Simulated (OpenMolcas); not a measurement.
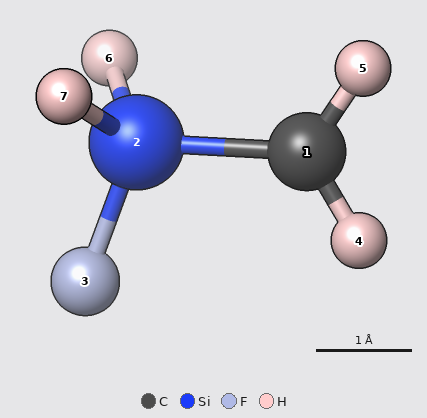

Figure 1. The structure (ball-and-stick view, seen at a tilt; atoms are numbered from 1 in the order of the input).

Single-point calculation, with input and output: CH4FSi (part 1 of 3)

System: CH4FSi, multiplicity 2.
Method: CASSCF/ANO-L-VDZP (OpenMolcas 26.06).

The geometry comes from this level: PBE0-D4/def2-TZVP.

**Input file**
```
>>> EXPORT MOLCAS_PRINT=2

&gateway
 coord
 7
 angstrom
 C       -0.871900       0.281100      -0.615800
 Si       0.588600      -0.157300       0.392500
 F        0.652600      -1.749500       0.550500
 H       -1.536000      -0.466000      -1.038500
 H       -1.136000       1.310700      -0.837900
 H        0.509900       0.430600       1.755300
 H        1.854000       0.282500      -0.251700
 basis=ANO-L-VDZP
 group=NoSym

&seward

&rasscf
 fileorb=$CurrDir/step2.RasOrb
 spin=2
 nactel=7 0 0
 inactive=13
 ras2=7
 orblisting=Few

&loprop
 nofield
```

Run on 1 thread of AMD EPYC (Zen 3), 192 GiB of memory available, shared host.

Run as:
```bash
export MOLCAS_MEM=1860
pymolcas step15.inp > step15.log
```

**Log**
```
--- Start Module: gateway ---

                                              &GATEWAY

                       available to each process: 1.9 GB of memory, 1 thread

++    Symmetry information:
      ---------------------

                    Character Table for C1

                             E
                    a        1  x, y, xy, Rz, z, xz, Ry, yz, Rx, I
--

++    Basis set information:
      ----------------------

      Basis set label: C.ANO-L...3S2P1D.

      Electronic valence basis set:
      ------------------
      Associated Effective Charge   6.000000 au
      Associated Actual Charge      6.000000 au
      Nuclear Model: Point charge

      Shell  nPrim  nBasis  Cartesian Spherical Contaminant
         s      14       3        X
         p       9       2        X
         d       4       1                 X

      Basis set label: SI.ANO-L...4S3P1D.

      Electronic valence basis set:
      ------------------
      Associated Effective Charge  14.000000 au
      Associated Actual Charge     14.000000 au
      Nuclear Model: Point charge

      Shell  nPrim  nBasis  Cartesian Spherical Contaminant
         s      17       4        X
         p      12       3        X
         d       5       1                 X

      Basis set label: F.ANO-L...3S2P1D.

      Electronic valence basis set:
      ------------------
      Associated Effective Charge   9.000000 au
      Associated Actual Charge      9.000000 au
      Nuclear Model: Point charge

      Shell  nPrim  nBasis  Cartesian Spherical Contaminant
         s      14       3        X
         p       9       2        X
         d       4       1                 X

      Basis set label: H.ANO-L...2S1P.

      Electronic valence basis set:
      ------------------
      Associated Effective Charge   1.000000 au
      Associated Actual Charge      1.000000 au
      Nuclear Model: Point charge

      Shell  nPrim  nBasis  Cartesian Spherical Contaminant
         s       8       2        X
         p       4       1        X
--

++    Molecular structure info:
      -------------------------

                    ************************************************
                    **** Cartesian Coordinates / bohr, angstrom ****
                    ************************************************

     Center  Label                x              y              z                     x              y              z
        1      C1              -1.647652       0.531202      -1.163693             -0.871900       0.281100      -0.615800
        2      SI2              1.112293      -0.297254       0.741718              0.588600      -0.157300       0.392500
        3      F3               1.233235      -3.306076       1.040294              0.652600      -1.749500       0.550500
        4      H4              -2.902619      -0.880612      -1.962481             -1.536000      -0.466000      -1.038500
        5      H5              -2.146729       2.476864      -1.583402             -1.136000       1.310700      -0.837900
        6      H6               0.963571       0.813716       3.317036              0.509900       0.430600       1.755300
        7      H7               3.503552       0.533848      -0.475644              1.854000       0.282500      -0.251700

                    ***************************************
                    *    InterNuclear Distances / bohr    *
                    ***************************************

               1 C1            2 SI2           3 F3            4 H4            5 H5            6 H6
    1 C1       0.000000
    2 SI2      3.454595        0.000000
    3 F3       5.280320        3.026018        0.000000
    4 H4       2.050908        4.875706        5.657281        0.000000
    5 H5       2.052031        4.870640        7.193770        3.462329        0.000000
    6 H6       5.193769        2.808672        4.714760        6.759547        6.037741        0.000000
    7 H7       5.196954        2.809060        4.711414        6.726843        6.076851        4.573210

               7 H7
    7 H7       0.000000

                    *******************************************
                    *    InterNuclear Distances / angstrom    *
                    *******************************************

               1 C1            2 SI2           3 F3            4 H4            5 H5            6 H6
    1 C1       0.000000
    2 SI2      1.828093        0.000000
    3 F3       2.794225        1.601300        0.000000
    4 H4       1.085294        2.580113        2.993704        0.000000
    5 H5       1.085888        2.577432        3.806779        1.832185        0.000000
    6 H6       2.748424        1.486285        2.494943        3.576998        3.195035        0.000000
    7 H7       2.750109        1.486491        2.493173        3.559692        3.215731        2.420039

               7 H7
    7 H7       0.000000

                    **************************************
                    *    Valence Bond Angles / degree    *
                    **************************************
                          Atom centers                 Phi
                      4 H4       1 C1       5 H5       115.10
                      6 H6       2 SI2      7 H7       108.99
--

            Nuclear Potential Energy            107.84974786 au

--- Stop Module: gateway /rc=_RC_ALL_IS_WELL_ ---

--- Start Module: seward ---

                                              &SEWARD

                       available to each process: 1.9 GB of memory, 1 thread

               SEWARD will generate:
                  Multipole Moment integrals up to order  2
                  Kinetic Energy integrals
                  Nuclear Attraction integrals (point charge)
                  One-Electron Hamiltonian integrals
                  Velocity integrals
                  Orbital angular momentum around (  0.5426  -0.9806   0.4101 )
                  Velocity quadrupole around (  0.5426  -0.9806   0.4101 )
                  Two-Electron Repulsion integrals

                   Integrals are discarded if absolute value <: 1.00E-14
                   Integral cutoff threshold is set to       <: 1.00E-16

            Nuclear Potential Energy            107.84974786 au

      Basis set specifications :
      Symmetry species         a
      Basis functions           66

--- Stop Module: seward /rc=_RC_ALL_IS_WELL_ ---
--- Module seward spent 6 seconds ---

--- Start Module: rasscf ---

                                              &RASSCF

                       available to each process: 1.9 GB of memory, 1 thread

      Header of the ONEINT file:
      --------------------------

      OrdInt status: non-squared

      Cartesian coordinates in angstrom:
      -----------------------------------------------------
      No.  Label        X            Y            Z
      -----------------------------------------------------
       1   C1        -0.87190000   0.28110000  -0.61580000
       2   SI2        0.58860000  -0.15730000   0.39250000
       3   F3         0.65260000  -1.74950000   0.55050000
       4   H4        -1.53600000  -0.46600000  -1.03850000
       5   H5        -1.13600000   1.31070000  -0.83790000
       6   H6         0.50990000   0.43060000   1.75530000
       7   H7         1.85400000   0.28250000  -0.25170000
      -----------------------------------------------------
      Nuclear repulsion energy =  107.84974786

++    Wave function specifications:
      -----------------------------

      Number of closed shell electrons          26
      Number of electrons in active shells       7
      Max number of holes in RAS1 space          0
      Max nr of electrons in RAS3 space          0
      Number of inactive orbitals               13
      Number of active orbitals                  7
      Number of secondary orbitals              46
      Spin quantum number                      0.5
      State symmetry                             1
--

++    Orbital specifications:
      -----------------------

      Symmetry species                           1
                                                 a
      Frozen orbitals                            0
      Inactive orbitals                         13
      Active orbitals                            7
      RAS1 orbitals                              0
      RAS2 orbitals                              7
      RAS3 orbitals                              0
      Secondary orbitals                        46
      Deleted orbitals                           0
      Number of basis functions                 66
--

++    CI expansion specifications:
      ----------------------------

      Number of CSFs                           784
      Number of determinants                  1225
      Number of root(s) required                 1
      Root chosen for geometry opt.              1
      CI root used                               1

      highest root included in the CI            1
      max. size of the explicit Hamiltonian    200
--

++    Optimization specifications:
      ----------------------------

      RASSCF algorithm: Conventional
      Maximum number of macro iterations       200
      Maximum number of SX iterations          100
      Threshold for RASSCF energy            1.000E-08
      Threshold for max MO rotation          1.000E-01
      Threshold for max BLB element          1.000E-04
      Level shift parameter                  5.000E-01
      Make Quasi-Newton update
--

      The MO-coefficients are taken from the file:
      step2.RasOrb
      Title: RASSCF average (pseudo-natural) orbitals

      Total molecular charge    0.00

      ************************************************************************************************************************
      *                                            Wave function control section                                             *
      ************************************************************************************************************************

                                         RASSCF iterations: Energy and convergence statistics
                                         ----------------------------------------------------

          iter iter root      energy       change     param      element    value   shift minimum  type update hh:mm:ss
 Nr of preliminary CI iterations:   4
        1   1    5    1  -428.68247175    0.00E+00  -1.13E-04    8  20 1  6.73E-05   0.25   0.00    SX    NO    0:00:00
        2   1    5    1  -428.68247176   -9.59E-09  -3.78E-05    8  20 1  1.11E-05   0.25   0.00    SX    NO    0:00:00
        3   1    4    1  -428.68247176   -1.38E-09  -2.33E-05   15  32 1 -4.34E-06   0.25   0.00    SX    NO    0:00:00
        4   4    5    1  -428.68247207   -3.10E-07* -1.02E-04    8  20 1 -5.79E-05   0.25   0.00    SX    NO    0:00:00
        5   1    5    1  -428.68247207   -6.14E-09  -3.47E-05    8  20 1 -9.41E-06   0.25   1.37    QN   YES    0:00:00
      Convergence after  5 iterations
        6   2    5    1  -428.68247207   -1.50E-09  -3.47E-05    8  18 1 -5.26E-06   0.25   1.37    QN   YES    0:00:00

      ************************************************************************************************************************
                                                      Wave function printout:
                       occupation of active orbitals, and spin coupling of open shells (u,d: Spin up or down)
      ************************************************************************************************************************

      Note: transformation to natural orbitals
      has been made, which may change the order of the CSFs.

      printout of CI-coefficients larger than  0.05 for root  1
      energy=    -428.682472
      conf/sym  1111111     Coeff  Weight
             1  222u000   0.98750 0.97516
            88  220u002   0.05665 0.00321
            96  2udu0ud   0.06536 0.00427

      Natural orbitals and occupation numbers for root  1
      sym 1:   1.987567   1.983173   1.979710   1.000278   0.011817   0.013920   0.023537

      ************************************************************************************************************************
      *                                                    Final results                                                     *
      ************************************************************************************************************************

++    Final optimization conditions:
      ------------------------------

      Average CI energy                            -428.68247207
      RASSCF energy for state  1                   -428.68247207
      Super-CI energy                                -0.00000000
      RASSCF energy change                            0.00000000
      Max change in MO coefficients               1.027E-04
      Max non-diagonal density matrix element    -3.470E-05
      Maximum BLB matrix element                 -5.264E-06
      (orbital pair   8,  18 in symmetry   1)
      Norm of electronic gradient            1.572E-05
--

      Final state energy(ies):
      ------------------------

::    RASSCF root number  1 Total energy:   -428.68247207

++    Molecular orbitals:
      -------------------

      Pseudonatural active orbitals and approximate occupation numbers

      Molecular orbitals for symmetry species 1: a

      Orbital                 1         2         3         4         5         6         7         8         9        10
      Energy           -68.8230  -26.2721  -11.2361   -6.1711   -4.2782   -4.2761   -4.2758   -1.3976   -0.9186   -0.6705
      Occ. No.           2.0000    2.0000    2.0000    2.0000    2.0000    2.0000    2.0000    2.0000    2.0000    2.0000
```

Timing: the OpenMolcas run behind this (7 atoms in its input) needed 9.9 s of wall time on one thread of AMD EPYC 7R43 (Zen 3). The machine was shared, so the time is rough.
